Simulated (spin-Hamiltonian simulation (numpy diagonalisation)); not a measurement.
# Ti³⁺: resonance fields against angle

Each point is a computed resonance of Ti³⁺ at 9.5 GHz for one direction of the field in the zy plane. Spin S = 1/2; g = 1.9741, 1.9814 and 1.9570 along x, y and z. Nuclei are left out.

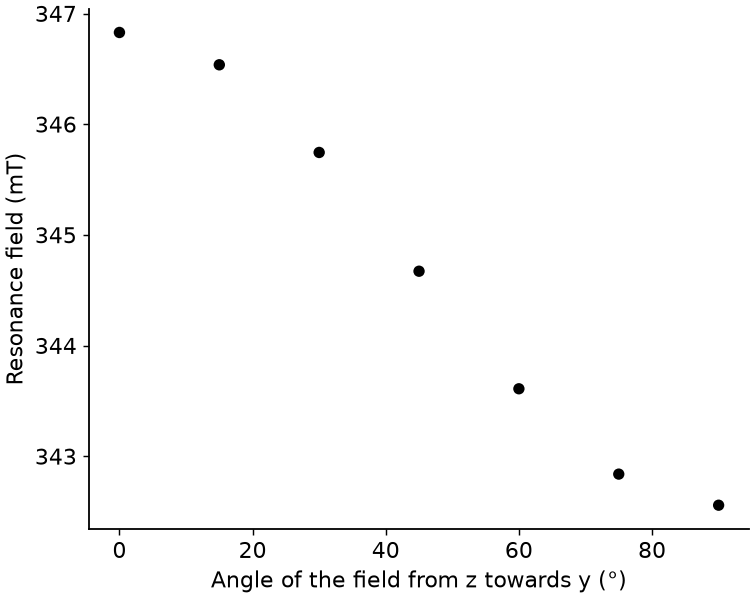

A spin 1/2 has one line at each angle. It sits at 346.8 mT with the field along z and at 342.6 mT along y, which gives g = 1.957 and 1.981 by hν = g μ_B B. In between g follows g² = gz² cos²θ + gy² sin²θ.
